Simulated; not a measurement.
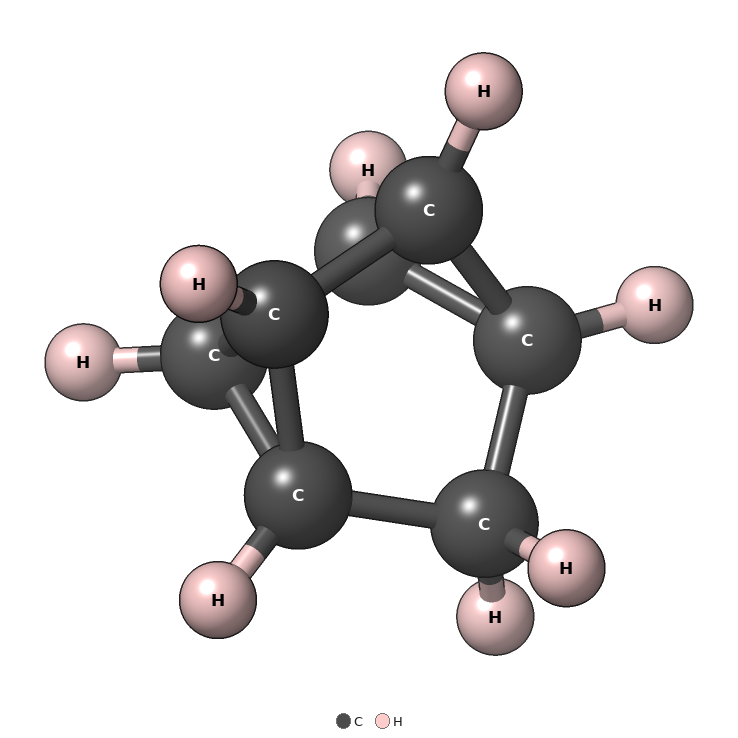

Charge +1, doublet. Geometry: the geometry of the neutral molecule. Level of theory: UKS B3LYP-D4/def2-TZVPP.

Predict the main results.

The species is C₇H₈⁺.
- ⟨S²⟩ of the determinant: 0.753
- dispersion correction: −51.8 kJ/mol

Timing: the B3LYP-D4/def2-TZVPP run behind this (15 atoms in its input) took 4.3 s on one NVIDIA H100 GPU, with 2 threads of AMD EPYC 7R13. The host and GPU were shared, so the time is rough. The program was a development build.
